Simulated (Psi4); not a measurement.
**N2H4 (SMILES NN): MP2/pcseg-1 (density fitting, density fitting for correlation, sweep point 2)**

Aim: the vertical ionisation energy of N2H4 at MP2/pcseg-1 (density fitting, density fitting for correlation, sweep point 2), from 2 runs. 

Program for the calculation: Psi4 1.11.

## 1. The system as given

N2H4 has 6 atoms, charge 0, and is taken as a singlet. As SMILES, `NN`. The coordinates come from a PBE0-D4/def2-TZVP relaxation. This is one conformer, not always the lowest.

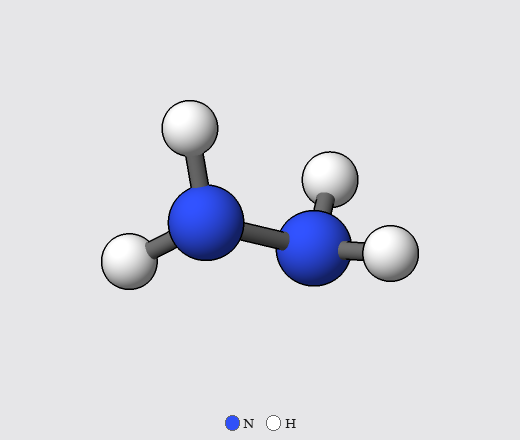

Viewed from a chosen angle; nitrogen blue, hydrogen white.

## 2. A single-point energy at MP2/pcseg-1 (density fitting, density fitting for correlation, sweep point 2)

h4n2.in

```
memory 1600 MB

molecule {
  0 1
  N     -0.135100    -0.701700     0.195900
  N      0.447300     0.583800     0.089900
  H     -1.076200    -0.737600    -0.180500
  H      0.438700    -1.352200    -0.322700
  H      0.103900     1.104700    -0.709700
  H      0.221500     1.102900     0.927100
  symmetry c1
}

set {
  puream          true
  scf_type        df
  num_frozen_docc 2
}

e_tot, wfn = energy("mp2/pcseg-1", return_wfn=True)
print_variables()
```

On the command line:

```sh
$ psi4 h4n2.in h4n2.out -n 1
```

h4n2.out:

```text
[...]
  Running in c1 symmetry.
[...]
  Nuclear repulsion =   41.833711016275608
[...]
  Multiplicity = 1
[...]
  Nalpha       = 9
  Nbeta        = 9
[...]
    Number of basis functions: 48
[...]
   @DF-RHF iter   1:  -111.06456772649869   -4.77014e-01   8.32503e-03 ADIIS/DIIS
[...]
   @DF-RHF iter  10:  -111.14924379270813   -8.07177e-12   9.68703e-09 DIIS
[...]
    Orbital Energies [Eh]
    ---------------------
    Doubly Occupied:
       1A    -15.552102     2A    -15.551640     3A     -1.261015
       4A     -1.008132     5A     -0.679622     6A     -0.669836
       7A     -0.612428     8A     -0.411911     9A     -0.406385
[...]
  @DF-RHF Final Energy:  -111.14924379270813
   => Energetics <=
    Nuclear Repulsion Energy =             41.8337110162756076
    One-Electron Energy =                -233.6597672323206893
    Two-Electron Energy =                  80.6768124233369548
    Total Energy =                       -111.1492437927081340
[...]
 Multipole Moments:
 ------------------------------------------------------------------------------------
     Multipole            Electronic (a.u.)      Nuclear  (a.u.)        Total (a.u.)
 ------------------------------------------------------------------------------------
 L = 1.  Multiply by 2.5417464519 to convert [e a0] to [Debye]
 Dipole X            :          0.1578441           -0.7676393           -0.6097953
 Dipole Y            :         -0.0595944            0.2898422            0.2302478
 Dipole Z            :          0.1445078           -0.7028019           -0.5582941
 Magnitude           :                                                    0.8582288
[...]
```

Wall time 1.3 s (1 thread of Intel Xeon 6975P-C (Granite Rapids), shared host); peak memory 0.19 GiB.

## 3. The doublet cation

calc.inp

```
memory 1.6 GB

molecule {
  1 2
  N     -0.135100    -0.701700     0.195900
  N      0.447300     0.583800     0.089900
  H     -1.076200    -0.737600    -0.180500
  H      0.438700    -1.352200    -0.322700
  H      0.103900     1.104700    -0.709700
  H      0.221500     1.102900     0.927100
  symmetry c1
}

set reference uhf
set puream true
set scf_type df
set num_frozen_docc 2
set maxiter 150

energy('mp2/pcseg-1')
```

On the command line:

```sh
$ psi4 -n 1 calc.inp calc.out
```

calc.out:

```text
[...]
  Running in c1 symmetry.
[...]
  Nuclear repulsion =   41.833711016275608
[...]
  Multiplicity = 2
[...]
  Nalpha       = 9
  Nbeta        = 8
[...]
    Number of basis functions: 48
[...]
   @DF-UHF iter   1:  -110.74246255487081   -1.54909e-01   5.45933e-03 ADIIS/DIIS
[...]
   @DF-UHF iter  18:  -110.80010604927006   -1.42109e-13   5.75785e-09 DIIS
[...]
   @S^2 Observed:                7.783133170E-01
[...]
    Orbital Energies [Eh]
    ---------------------
    Alpha Occupied:
       1A    -15.934908     2A    -15.934424     3A     -1.638003
       4A     -1.380560     5A     -1.033538     6A     -1.029430
       7A     -0.970186     8A     -0.812713     9A     -0.797977
    Alpha Virtual:
      10A     -0.082971    11A     -0.048777    12A     -0.006570
      13A      0.004266    14A      0.102957    15A      0.437962
      16A      0.455816    17A      0.488977    18A      0.524483
      19A      0.560691    20A      0.627777    21A      0.649050
      22A      0.699835    23A      0.721342    24A      0.748832
      25A      1.006250    26A      1.180671    27A      1.326509
[...]
  @DF-UHF Final Energy:  -110.80010604927006
   => Energetics <=
    Nuclear Repulsion Energy =             41.8337110162756076
    One-Electron Energy =                -227.4191013945089992
    Two-Electron Energy =                  74.7852843289633427
    Total Energy =                       -110.8001060492700560
  UHF NO Occupations:
  HONO-2 :    7  A 1.9993260
  HONO-1 :    8  A 1.9873906
[...]
 Multipole Moments:
 ------------------------------------------------------------------------------------
     Multipole            Electronic (a.u.)      Nuclear  (a.u.)        Total (a.u.)
 ------------------------------------------------------------------------------------
 L = 1.  Multiply by 2.5417464519 to convert [e a0] to [Debye]
 Dipole X            :          0.1801061           -0.7676393           -0.5875332
 Dipole Y            :         -0.0680457            0.2898422            0.2217966
 Dipole Z            :          0.1649222           -0.7028019           -0.5378797
 Magnitude           :                                                    0.8268637
[...]
```

It took 1.5 s on 1 thread of Intel Xeon 6975P-C (Granite Rapids), shared host; peak memory 0.19 GiB.

## 4. Results

At MP2/pcseg-1 (density fitting, density fitting for correlation, sweep point 2), 2 core orbitals frozen:

| quantity | value |
| --- | --- |
| singlet N2H4: total energy | -111.50232 Eh |
| singlet N2H4: HOMO energy (Hartree–Fock orbitals) | -11.06 eV |
| singlet N2H4: LUMO energy (Hartree–Fock orbitals) | 4.39 eV |
| singlet N2H4: HOMO–LUMO gap (Hartree–Fock orbitals) | 15.45 eV |
| singlet N2H4: correlation energy (2 core orbitals frozen) | -353.1 mEh |
| doublet cation: total energy | -111.13536 Eh |
| doublet cation: HOMO energy (Hartree–Fock orbitals) (highest over α and β) | -17.81 eV |
| doublet cation: LUMO energy (Hartree–Fock orbitals) (lowest over α and β) | -8.05 eV |
| doublet cation: correlation energy (2 core orbitals frozen) | -335.3 mEh |
| doublet cation: ⟨S²⟩ of the reference determinant | 0.778 |
| vertical ionisation energy (to the doublet cation) | 9.985 eV |

What this shows: Removing an electron at fixed nuclei costs 9.99 eV (963 kJ/mol).
